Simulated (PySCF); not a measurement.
**C4H12AuPS (Au(SPMe3)Me): density, localisation and related maps**

| atom | x (Å) | y (Å) | z (Å) |
| --- | --- | --- | --- |
| Au | 0.8415 | 1.4058 | -1.6983 |
| S | 1.0358 | 1.6571 | 0.7297 |
| P | 0.0100 | -0.0076 | 1.1348 |
| C | 0.7722 | -1.5126 | 0.4737 |
| C | -0.1016 | -0.2432 | 2.9294 |
| C | -1.6948 | 0.0130 | 0.5218 |
| H | 0.2026 | -2.4057 | 0.7720 |
| H | 1.8019 | -1.5762 | 0.8523 |
| H | 0.8081 | -1.4240 | -0.6218 |
| H | -0.6603 | -1.1593 | 3.1720 |
| H | 0.9147 | -0.3063 | 3.3429 |
| H | -0.6056 | 0.6283 | 3.3704 |
| H | -1.6617 | 0.1045 | -0.5739 |
| H | -2.2048 | 0.8958 | 0.9317 |
| H | -2.2273 | -0.9044 | 0.8148 |
| C | 0.6944 | 1.2266 | -3.7246 |
| H | -0.3566 | 1.1431 | -4.0463 |
| H | 1.2396 | 0.3407 | -4.0895 |
| H | 1.1290 | 2.1179 | -4.2066 |

Geometry: PBE0-D3(BJ)/def2-SVP; core potentials replace the inner electrons of Au.

The calculation used PySCF, wB97X-D/def2-SVPD, SCF density, gas phase, scalar-relativistic core potentials on the heavy atoms.

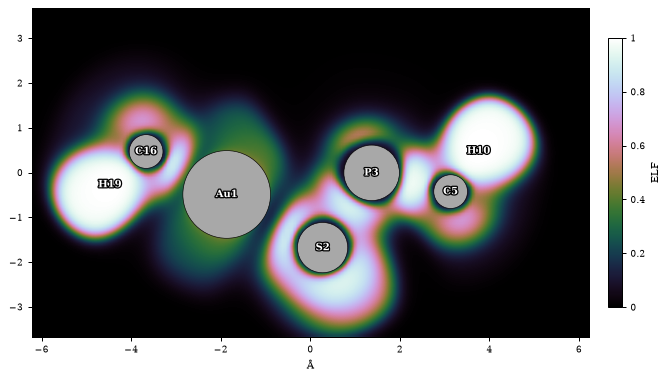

Figure 1. Electron localisation function on the plane of atoms S2, P3 and C5. Grey discs cover the atomic cores.

Read the bonding off the picture.

Answer. The section cuts through Au, S, P, C and H sites.
C–P (1.81 Å): the ELF peaks at about 0.95 between the atoms (localised, covalent bonding).
P–S (2.00 Å): the ELF peaks at about 0.90 between the atoms (a covalent bond).
C–Au (2.04 Å): the ELF peaks at about 0.90 in the valence shell of C, 0.6 Å from its nucleus, and is about 0.40 at the midpoint.
Au–S (2.45 Å): the ELF peaks at about 0.85 in the valence shell of S, 0.9 Å from its nucleus, and is about 0.30 at the midpoint.
C–H (1.10 Å): the ELF climbs to about 1 towards the hydrogen, as it does in any bond to H: a covalent bond by its length.

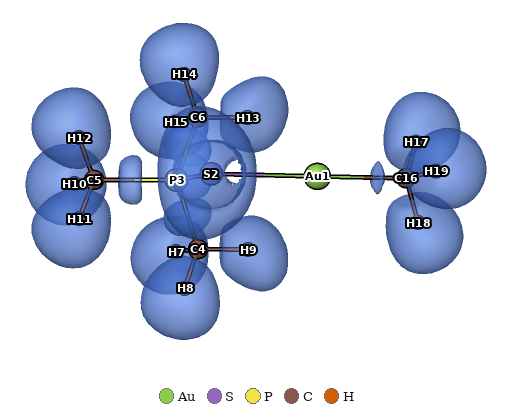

Figure 2. Isosurface of the ELF at 0.8 (blue), seen across its widest extent. Only the valence region is drawn (cores and ρ < 0.01 e/Å³ removed).

Identify the bonds, lone pairs and shells in this picture.

Answer. At this value the surface marks out three regions between bonded C–P atoms (shared pairs), one region between bonded P–S atoms (shared pairs), twelve regions around hydrogen nuclei, one lobe of the valence shell of C pointing towards Au (polar bonds) and one region wrapped around S (its valence shell).

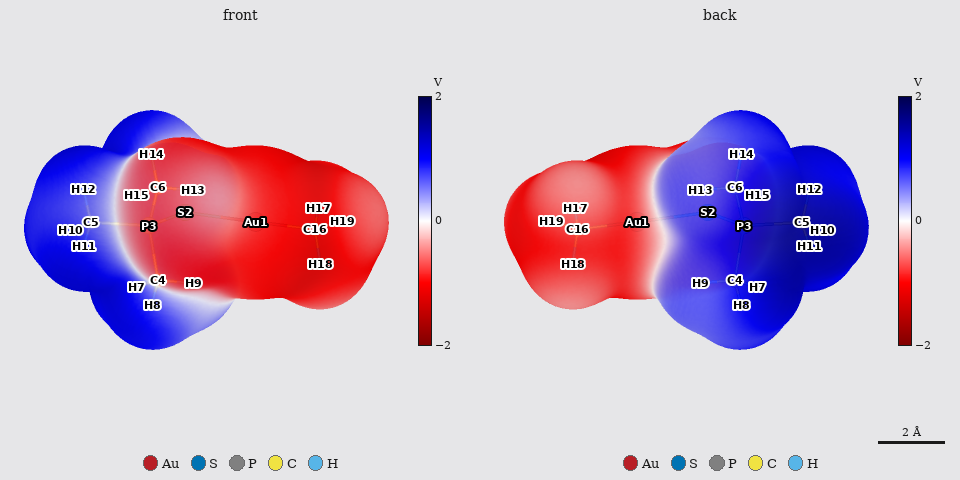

Figure 3. The molecular electrostatic potential painted on the density surface at 0.001 e/bohr³, seen from the front and from behind; red is negative and blue positive.

Which sites attract a positive test charge, and which a negative one?

Answer. A positive charge is drawn to the negative regions and a negative charge to the positive ones. The most negative region (about −1.2 V) lies over Au1 and C16, the most positive (about +1.6 V) over H7, H10 and H15.

Run time: the TDDFT wB97X-D/def2-SVPD run behind this (19 atoms in its input) took 4.5 min on one thread of Intel Xeon at 2.5 GHz, with a peak memory of 1.5 GiB. The host was shared, so the time is rough.
